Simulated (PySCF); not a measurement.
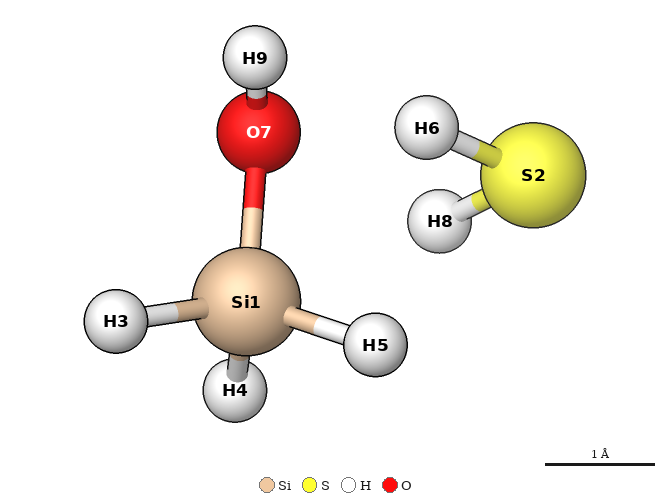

Numbered structure. The computed structure is the end point of a PBE0-D4/def2-TZVP optimisation. No frequency run is at hand to confirm it as a minimum.

What is the geometry at Si1?

Si1 has 4 neighbours (H3 at 1.49, H4 at 1.48, H5 at 1.49, O7 at 1.66 Å); the arrangement is tetrahedral.

What is the geometry at S2?

S2 has 2 neighbours (H6 at 1.35, H8 at 1.34 Å); the arrangement is bent.

Describe the coordination of atom 7.

O7 has 2 neighbours (Si1 at 1.66, H9 at 0.96 Å); the arrangement is bent.

Time and hardware: the PBE0-D4/def2-TZVP run behind this (9 atoms in its input) needed 2.9 min of wall time on 4 threads of Arm Neoverse V2. The host was shared with other jobs, which can slow a run.
